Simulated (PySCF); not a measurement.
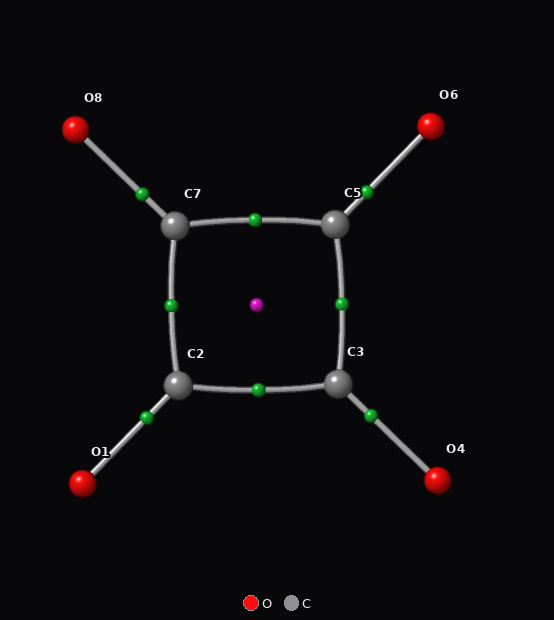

Figure. C₄O₄, charge −2, SMILES `O=C1C(=O)C([O-])=C1[O-]`. Molecular graph of the electron density (QTAIM): bond paths, bond critical points (green), ring points (magenta, if any); weak paths are dashed.

Computed with PySCF, PBE0/6-31+G*, geometry: GFN2-xTB. The highest occupied orbitals have positive energy: in the gas phase this ion holds its electrons only through the finite basis. This is a single-reference result, which may miss multireference character in this system. No frequency check shows the geometry to be a minimum.

Input

```python
import numpy as np
from pyscf import gto, scf, dft
from pyscf.scf import atom_ks, atom_hf
from scipy.linalg import block_diag

def solve(mol, dm0=None, hcore=None):
    mf = (dft.UKS if mol.spin else dft.RKS)(mol, xc='pbe0')
    mf.grids.level = 3
    mf = mf.density_fit(auxbasis='def2-universal-jkfit')
    mf.conv_tol, mf.max_cycle = 1e-8, 80
    if hcore is not None:
        mf.get_hcore = lambda *args: hcore
    mf.kernel(dm0)
    if not mf.converged:
        mf = mf.newton().run(mf.mo_coeff, mf.mo_occ, max_cycle=30)
    assert mf.converged, 'SCF not converged'
    return mf

mol = gto.M(atom='''
O      1.62627     1.62639     0.00000
C      0.73304     0.73313     0.00000
C     -0.73311     0.73305     0.00000
O     -1.62644     1.62621     0.00000
C     -0.73302    -0.73311     0.00000
O     -1.62626    -1.62638     0.00000
C      0.73313    -0.73302     0.00000
O      1.62639    -1.62626     0.00000
''', basis='6-31+g*', charge=-2, spin=0, verbose=4)
mf = solve(mol)
mf.analyze()
# spherically averaged free atoms, for the promolecule
atm = atom_ks.get_atm_nrks(mol, xc='pbe0')
pro = block_diag(*[(atm[a[0]][2] * atm[a[0]][3]) @ atm[a[0]][2].T for a in mol._atom])
np.savez('result.npz', e=mf.e_tot, c=mf.mo_coeff, occ=mf.mo_occ, eps=mf.mo_energy, pro=pro, dip=mf.dip_moment(verbose=0), s2=mf.spin_square()[0])
```

Run with:

```sh
OMP_NUM_THREADS=1 python input.py
```

The run took 17 s on 1 thread of Arm Neoverse V2, on a shared host, peak memory 0.57 GiB.

Partitions, critical points and surface values were worked out afterwards from this run's density.

Q: How many critical points of each kind are there, and does the count close?

A: 8 nuclei, 8 bond, 1 ring and 0 cage critical points: 8 − 8 + 1 − 0 = 1, as the Poincaré–Hopf relation requires.

Q: Give the properties at the bond critical points.

A:
```
           bond  length (Å)  ρ (a.u.)  ∇²ρ (a.u.)     ε  H (a.u.)
O1–C2 (4 alike)       1.263     0.361       −0.05  0.00    −0.594
C2–C3 (4 alike)       1.466     0.284       −0.72  0.19    −0.262
```

Q: What kind of interaction is C2–C3?

A: Shared-shell (covalent): ρ = 0.284, ∇²ρ = −0.72, H = −0.262 a.u. Its ellipticity of 0.19 shows that the density isn't cylindrical about the bond.
